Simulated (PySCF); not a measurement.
# MgF2 with other numerical set-ups, part 2 of 2

PySCF 2.14.0; each run moves one setting of the base script, with the edits that it forces.

## (5) Minao (core potential off)

Run 3 changes basis set: crenbl → minao; core potential: on → off. The core potential changes with it: totals don't compare.

The input, input.py:

```python
from pyscf import gto, dft
from pyscf.geomopt.geometric_solver import optimize

mol = gto.M(
    atom='Mg 0 0 0; F 0 0 1.7112; F 0 0 -1.7112',
    basis='minao',
    charge=0,
    spin=0,
    verbose=3,
)
mf = dft.RKS(mol, xc='b3lyp5')
mf.kernel()
g = mf.nuc_grad_method()
g.grid_response = True
mol_eq = optimize(g.as_scanner(), maxsteps=30)
print('optimised geometry (angstrom)')
print(mol_eq.tostring('raw'))
print('orbital energies (hartree):', mf.mo_energy[..., max(0, mol.nelec[1]-3):mol.nelec[0]+3].round(4))
```

Command:

```
OMP_NUM_THREADS=1 python input.py
```

Output:

```text
converged SCF energy = -399.626068937125
input.py

Current date and time:

#|     Arguments passed to driver run_optimizer():      |#
logIni                    <dir>
maxiter                   30
----------------------------------------------------------
Custom engine selected.
Bonds will be generated from interatomic distances less than 1.20 times sum of covalent radii
9 internal coordinates being used (instead of 9 Cartesians)
Internal coordinate system (atoms numbered from 1):
Distance 1-2
Distance 1-3
LinearAngleX 2-1-3
LinearAngleY 2-1-3
Translation-X 1-3
Translation-Y 1-3
Translation-Z 1-3
Rotation-A 1-3
Rotation-B 1-3
Rotation-C 1-3
> ===== Optimization Info: ====
> Job type: Energy minimization
> Maximum number of optimization cycles: 30
> Initial / maximum trust radius (Angstrom): 0.100 / 0.300
> Convergence Criteria:
> Will converge when all 5 criteria are reached:
>  |Delta-E| < 1.00e-06
>  RMS-Grad  < 3.00e-04
>  Max-Grad  < 4.50e-04
>  RMS-Disp  < 1.20e-03
>  Max-Disp  < 1.80e-03
> === End Optimization Info ===

Geometry optimization cycle 1
Cartesian coordinates (Angstrom)
 Atom        New coordinates             dX        dY        dZ
  Mg   0.000000   0.000000   0.000000    0.000000  0.000000  0.000000
   F   0.000000   0.000000   1.711200    0.000000  0.000000  0.000000
   F   0.000000   0.000000  -1.711200    0.000000  0.000000  0.000000

WARN: Mole.unit (angstrom) is changed to Bohr

converged SCF energy = -399.626068937125
--------------- RKS_Scanner gradients ---------------
         x                y                z
0 Mg     0.0000000000    -0.0000000000     0.0000000000
1 F    -0.0000000000     0.0000000000    -0.0454304350
2 F    -0.0000000000     0.0000000000     0.0454304350
----------------------------------------------
cycle 1: E = -399.626068937  dE = -399.626  norm(grad) = 0.0642483
Step    0 : Gradient = 3.709e-02/4.543e-02 (rms/max) Energy = -399.6260689371
Hessian Eigenvalues: 5.00000e-02 5.00000e-02 5.00000e-02 ... 2.50000e-01 3.45754e-01 3.45754e-01

Geometry optimization cycle 2
Cartesian coordinates (Angstrom)
 Atom        New coordinates             dX        dY        dZ
  Mg  -0.000000   0.000000  -0.000000   -0.000000  0.000000 -0.000000
   F   0.000000  -0.000000   1.780731    0.000000 -0.000000  0.069531
   F   0.000000  -0.000000  -1.780731    0.000000 -0.000000 -0.069531
converged SCF energy = -399.634046953565
--------------- RKS_Scanner gradients ---------------
         x                y                z
0 Mg     0.0000000000    -0.0000000000     0.0000000000
1 F    -0.0000000000     0.0000000000    -0.0169671301
2 F    -0.0000000000     0.0000000000     0.0169671301
----------------------------------------------
cycle 2: E = -399.634046954  dE = -0.00797802  norm(grad) = 0.0239951
Step    1 : Displace = 5.677e-02/6.953e-02 (rms/max) Trust = 1.000e-01 (=) Grad = 1.385e-02/1.697e-02 (rms/max) E (change) = -399.6340469536 (-7.978e-03) Quality = 1.336
Hessian Eigenvalues: 5.00000e-02 5.00000e-02 5.00000e-02 ... 2.50000e-01 2.50000e-01 3.45754e-01

Geometry optimization cycle 3
Cartesian coordinates (Angstrom)
 Atom        New coordinates             dX        dY        dZ
  Mg  -0.000000   0.000000  -0.000000   -0.000000  0.000000 -0.000000
   F   0.000000  -0.000000   1.822180    0.000000 -0.000000  0.041448
   F   0.000000   0.000000  -1.822180   -0.000000  0.000000 -0.041448
converged SCF energy = -399.635673976148
--------------- RKS_Scanner gradients ---------------
         x                y                z
0 Mg    -0.0000000000    -0.0000000000     0.0000000000
1 F     0.0000000000     0.0000000000    -0.0042668065
2 F     0.0000000000    -0.0000000000     0.0042668064
----------------------------------------------
cycle 3: E = -399.635673976  dE = -0.00162702  norm(grad) = 0.00603418
Step    2 : Displace = 3.384e-02/4.145e-02 (rms/max) Trust = 1.414e-01 (+) Grad = 3.484e-03/4.267e-03 (rms/max) E (change) = -399.6356739761 (-1.627e-03) Quality = 1.224
Hessian Eigenvalues: 5.00000e-02 5.00000e-02 5.00000e-02 ... 2.50000e-01 2.50000e-01 3.45754e-01

Geometry optimization cycle 4
Cartesian coordinates (Angstrom)
 Atom        New coordinates             dX        dY        dZ
  Mg  -0.000000   0.000000  -0.000000    0.000000  0.000000 -0.000000
   F   0.000000  -0.000000   1.836104   -0.000000 -0.000000  0.013925
   F   0.000000   0.000000  -1.836104    0.000000  0.000000 -0.013925
converged SCF energy = -399.635800522835
--------------- RKS_Scanner gradients ---------------
         x                y                z
0 Mg    -0.0000000000     0.0000000000    -0.0000000007
1 F     0.0000000000    -0.0000000000    -0.0005874040
2 F    -0.0000000000    -0.0000000000     0.0005874047
----------------------------------------------
cycle 4: E = -399.635800523  dE = -0.000126547  norm(grad) = 0.000830715
Step    3 : Displace = 1.137e-02/1.392e-02 (rms/max) Trust = 2.000e-01 (+) Grad = 4.796e-04/5.874e-04 (rms/max) E (change) = -399.6358005228 (-1.265e-04) Quality = 1.127
Hessian Eigenvalues: 5.00000e-02 5.00000e-02 5.00000e-02 ... 2.50000e-01 2.50000e-01 3.45754e-01

Geometry optimization cycle 5
Cartesian coordinates (Angstrom)
 Atom        New coordinates             dX        dY        dZ
  Mg  -0.000000  -0.000000   0.000000    0.000000 -0.000000  0.000000
   F  -0.000000  -0.000000   1.838328   -0.000000  0.000000  0.002223
   F   0.000000   0.000000  -1.838328    0.000000  0.000000 -0.002223
converged SCF energy = -399.635803089819
--------------- RKS_Scanner gradients ---------------
         x                y                z
0 Mg    -0.0000000000    -0.0000000000     0.0000000105
1 F     0.0000000000     0.0000000000    -0.0000247055
2 F     0.0000000000     0.0000000000     0.0000246950
----------------------------------------------
cycle 5: E = -399.63580309  dE = -2.56698e-06  norm(grad) = 3.49314e-05
Step    4 : Displace = 1.815e-03/2.223e-03 (rms/max) Trust = 2.828e-01 (+) Grad = 2.017e-05/2.471e-05 (rms/max) E (change) = -399.6358030898 (-2.567e-06) Quality = 1.040
Hessian Eigenvalues: 5.00000e-02 5.00000e-02 5.00000e-02 ... 2.50000e-01 2.50000e-01 3.45754e-01

Geometry optimization cycle 6
Cartesian coordinates (Angstrom)
 Atom        New coordinates             dX        dY        dZ
  Mg   0.000000   0.000000  -0.000000    0.000000  0.000000 -0.000000
   F  -0.000000  -0.000000   1.838425   -0.000000  0.000000  0.000098
   F   0.000000   0.000000  -1.838425    0.000000 -0.000000 -0.000098
converged SCF energy = -399.635803094139
--------------- RKS_Scanner gradients ---------------
         x                y                z
0 Mg     0.0000000000     0.0000000000    -0.0000000956
1 F    -0.0000000000    -0.0000000000    -0.0000041942
2 F     0.0000000000     0.0000000000     0.0000042897
----------------------------------------------
cycle 6: E = -399.635803094  dE = -4.31965e-09  norm(grad) = 6.00017e-06
Step    5 : Displace = 7.968e-05/9.759e-05 (rms/max) Trust = 3.000e-01 (+) Grad = 3.464e-06/4.290e-06 (rms/max) E (change) = -399.6358030941 (-4.320e-09) Quality = 0.948
Hessian Eigenvalues: 5.00000e-02 5.00000e-02 5.00000e-02 ... 2.50000e-01 2.50000e-01 3.45754e-01
Converged! =D

    #| If this code has benefited your research, please support us by citing: |#
    #| Wang, L.-P.; Song, C.C. (2016) "Geometry optimization made simple with |#
    #| translation and rotation coordinates", J. Chem, Phys. 144, 214108.     |#
    #|                                     |#
optimised geometry (angstrom)
Mg          0.00000000        0.00000000       -0.00000001
F          -0.00000000       -0.00000000        1.83842512
F           0.00000000        0.00000000       -1.83842511
orbital energies (hartree): [-0.1953 -0.1953 -0.1953 -0.019 ]
```

Wall time 14 s (1 thread of Arm Neoverse N1, shared host).

Result: at the starting geometry E(SCF) = -399.626069 Eh; the optimisation lowers the energy by 0.265 eV.

Step by step:

```tsv
step	energy from step 1 (hartree)
1	0.000000
2	-0.007978
3	-0.009605
4	-0.009732
5	-0.009734
6	-0.009734
```

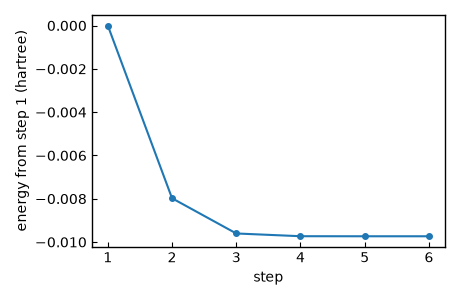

Energy along the relaxation.

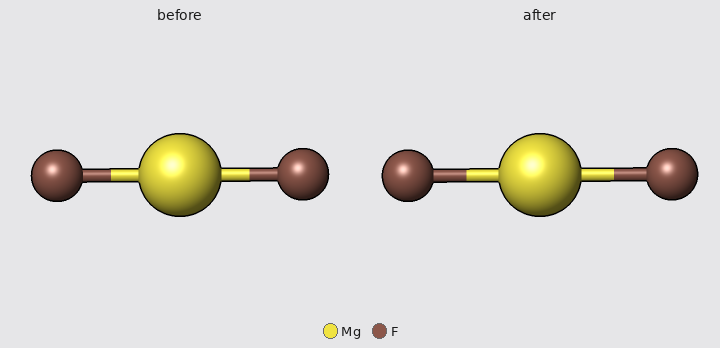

Before and after, at one scale.

Distances of close pairs at the start and the end, largest changes first:

```tsv
bond	before (Å)	after (Å)	change (Å)
Mg1–F2	1.711	1.838	+0.127
Mg1–F3	1.711	1.838	+0.127
```

## (6) Cc-pvdz (core potential off)

Run 4 changes basis set: crenbl → cc-pvdz; core potential: on → off. The core potential changes with it: totals don't compare.

The input, input.py:

```python
from pyscf import gto, dft
from pyscf.geomopt.geometric_solver import optimize

mol = gto.M(
    atom='Mg 0 0 0; F 0 0 1.7112; F 0 0 -1.7112',
    basis='cc-pvdz',
    charge=0,
    spin=0,
    verbose=3,
)
mf = dft.RKS(mol, xc='b3lyp5')
mf.kernel()
g = mf.nuc_grad_method()
g.grid_response = True
mol_eq = optimize(g.as_scanner(), maxsteps=30)
print('optimised geometry (angstrom)')
print(mol_eq.tostring('raw'))
print('orbital energies (hartree):', mf.mo_energy[..., max(0, mol.nelec[1]-3):mol.nelec[0]+3].round(4))
```

Command:

```
OMP_NUM_THREADS=1 python input.py
```

Output:

```text
converged SCF energy = -399.796818058203
input.py

Current date and time:

#|     Arguments passed to driver run_optimizer():      |#
logIni                    <dir>
maxiter                   30
----------------------------------------------------------
Custom engine selected.
Bonds will be generated from interatomic distances less than 1.20 times sum of covalent radii
9 internal coordinates being used (instead of 9 Cartesians)
Internal coordinate system (atoms numbered from 1):
Distance 1-2
Distance 1-3
LinearAngleX 2-1-3
LinearAngleY 2-1-3
Translation-X 1-3
Translation-Y 1-3
Translation-Z 1-3
Rotation-A 1-3
Rotation-B 1-3
Rotation-C 1-3
> ===== Optimization Info: ====
> Job type: Energy minimization
> Maximum number of optimization cycles: 30
> Initial / maximum trust radius (Angstrom): 0.100 / 0.300
> Convergence Criteria:
> Will converge when all 5 criteria are reached:
>  |Delta-E| < 1.00e-06
>  RMS-Grad  < 3.00e-04
>  Max-Grad  < 4.50e-04
>  RMS-Disp  < 1.20e-03
>  Max-Disp  < 1.80e-03
> === End Optimization Info ===

Geometry optimization cycle 1
Cartesian coordinates (Angstrom)
 Atom        New coordinates             dX        dY        dZ
  Mg   0.000000   0.000000   0.000000    0.000000  0.000000  0.000000
   F   0.000000   0.000000   1.711200    0.000000  0.000000  0.000000
   F   0.000000   0.000000  -1.711200    0.000000  0.000000  0.000000

WARN: Mole.unit (angstrom) is changed to Bohr

converged SCF energy = -399.796818058196
--------------- RKS_Scanner gradients ---------------
         x                y                z
0 Mg     0.0000000000     0.0000000000     0.0000000000
1 F    -0.0000000000    -0.0000000000    -0.0203484840
2 F     0.0000000000    -0.0000000000     0.0203484840
----------------------------------------------
cycle 1: E = -399.796818058  dE = -399.797  norm(grad) = 0.0287771
Step    0 : Gradient = 1.661e-02/2.035e-02 (rms/max) Energy = -399.7968180582
Hessian Eigenvalues: 5.00000e-02 5.00000e-02 5.00000e-02 ... 2.50000e-01 3.45754e-01 3.45754e-01

Geometry optimization cycle 2
Cartesian coordinates (Angstrom)
 Atom        New coordinates             dX        dY        dZ
  Mg  -0.000000  -0.000000  -0.000000   -0.000000 -0.000000 -0.000000
   F   0.000000   0.000000   1.742343    0.000000  0.000000  0.031143
   F  -0.000000  -0.000000  -1.742343   -0.000000 -0.000000 -0.031143
converged SCF energy = -399.798271510013
--------------- RKS_Scanner gradients ---------------
         x                y                z
0 Mg    -0.0000000000     0.0000000000     0.0000000000
1 F     0.0000000000    -0.0000000000    -0.0047374218
2 F    -0.0000000000    -0.0000000000     0.0047374218
----------------------------------------------
cycle 2: E = -399.79827151  dE = -0.00145345  norm(grad) = 0.00669973
Step    1 : Displace = 2.543e-02/3.114e-02 (rms/max) Trust = 1.000e-01 (=) Grad = 3.868e-03/4.737e-03 (rms/max) E (change) = -399.7982715100 (-1.453e-03) Quality = 1.214
Hessian Eigenvalues: 5.00000e-02 5.00000e-02 5.00000e-02 ... 2.50000e-01 2.65257e-01 3.45754e-01

Geometry optimization cycle 3
Cartesian coordinates (Angstrom)
 Atom        New coordinates             dX        dY        dZ
  Mg   0.000000  -0.000000  -0.000000    0.000000 -0.000000 -0.000000
   F  -0.000000   0.000000   1.751794   -0.000000 -0.000000  0.009451
   F   0.000000   0.000000  -1.751794    0.000000  0.000000 -0.009451
converged SCF energy = -399.798363460298
--------------- RKS_Scanner gradients ---------------
         x                y                z
0 Mg     0.0000000000     0.0000000000    -0.0000000000
1 F     0.0000000000    -0.0000000000    -0.0004434030
2 F    -0.0000000000     0.0000000000     0.0004434030
----------------------------------------------
cycle 3: E = -399.79836346  dE = -9.19503e-05  norm(grad) = 0.000627067
Step    2 : Displace = 7.717e-03/9.451e-03 (rms/max) Trust = 1.414e-01 (+) Grad = 3.620e-04/4.434e-04 (rms/max) E (change) = -399.7983634603 (-9.195e-05) Quality = 1.087
Hessian Eigenvalues: 5.00000e-02 5.00000e-02 5.00000e-02 ... 2.50000e-01 2.50000e-01 3.45754e-01

Geometry optimization cycle 4
Cartesian coordinates (Angstrom)
 Atom        New coordinates             dX        dY        dZ
  Mg  -0.000000  -0.000000  -0.000000   -0.000000 -0.000000 -0.000000
   F  -0.000000   0.000000   1.752770   -0.000000  0.000000  0.000976
   F   0.000000  -0.000000  -1.752770    0.000000 -0.000000 -0.000976
converged SCF energy = -399.798364297627
--------------- RKS_Scanner gradients ---------------
         x                y                z
0 Mg    -0.0000000000    -0.0000000000     0.0000000000
1 F    -0.0000000000     0.0000000000    -0.0000109272
2 F     0.0000000000     0.0000000000     0.0000109272
----------------------------------------------
cycle 4: E = -399.798364298  dE = -8.37329e-07  norm(grad) = 1.54533e-05
Step    3 : Displace = 7.968e-04/9.759e-04 (rms/max) Trust = 2.000e-01 (+) Grad = 8.922e-06/1.093e-05 (rms/max) E (change) = -399.7983642976 (-8.373e-07) Quality = 1.024
Hessian Eigenvalues: 5.00000e-02 5.00000e-02 5.00000e-02 ... 2.50000e-01 2.50000e-01 3.45754e-01
Converged! =D

    #| If this code has benefited your research, please support us by citing: |#
    #| Wang, L.-P.; Song, C.C. (2016) "Geometry optimization made simple with |#
    #| translation and rotation coordinates", J. Chem, Phys. 144, 214108.     |#
    #|                                     |#
optimised geometry (angstrom)
Mg         -0.00000000       -0.00000000       -0.00000000
F          -0.00000000        0.00000000        1.75277032
F           0.00000000       -0.00000000       -1.75277032
orbital energies (hartree): [-0.3525 -0.3488 -0.3488 -0.0684  0.0065  0.0065]
```

Run time: 14 s. Hardware: 1 thread of Arm Neoverse N1, shared host.

Result: at the starting geometry E(SCF) = -399.796818 Eh; the optimisation lowers the energy by 0.042 eV.

The steps of the relaxation:

```tsv
step	energy from step 1 (hartree)
1	0.000000
2	-0.001453
3	-0.001545
4	-0.001546
```

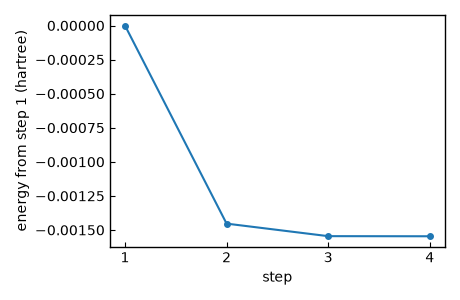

Energy along the relaxation.

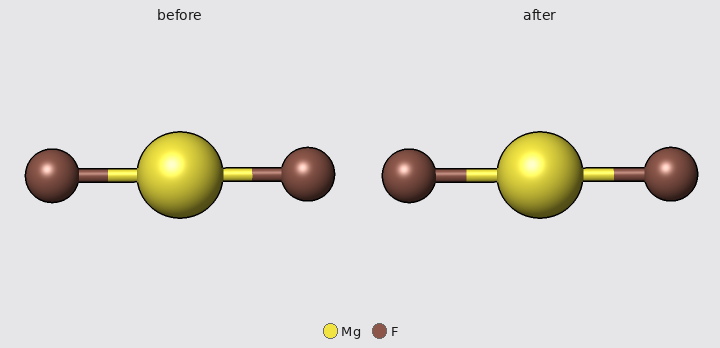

The geometry before (left) and after (right).

Close pairs (by a distance rule), those that changed most:

```tsv
bond	before (Å)	after (Å)	change (Å)
Mg1–F2	1.711	1.753	+0.042
Mg1–F3	1.711	1.753	+0.042
```

## (7) Side by side

The summary covers parts 1 to 2.

```tsv
run	E(SCF) (hartree)	from base (eV)	gap (eV)	functions	after the SCF
base	-111.605008	0	n/a	50	-0.091 eV
sbkjc	-49.239093	not comparable	n/a	24	-0.219 eV
integration grid 4	-111.605003	+0.0001	n/a	50	-0.091 eV
minao (core potential off)	-399.626069	not comparable	4.80	16	-0.265 eV
cc-pvdz (core potential off)	-399.796818	not comparable	7.63	46	-0.042 eV
```

SCF columns refer to the geometry typed in the script.

Wall time on 1 thread of Arm Neoverse N1, shared host, start-up included: base 13 s; sbkjc 8.3 s; integration grid 4 20 s; minao (core potential off) 14 s; cc-pvdz (core potential off) 14 s.

What this shows: Total energies from different bases, Hamiltonians or methods carry different errors, so properties are taken as differences within one set-up.
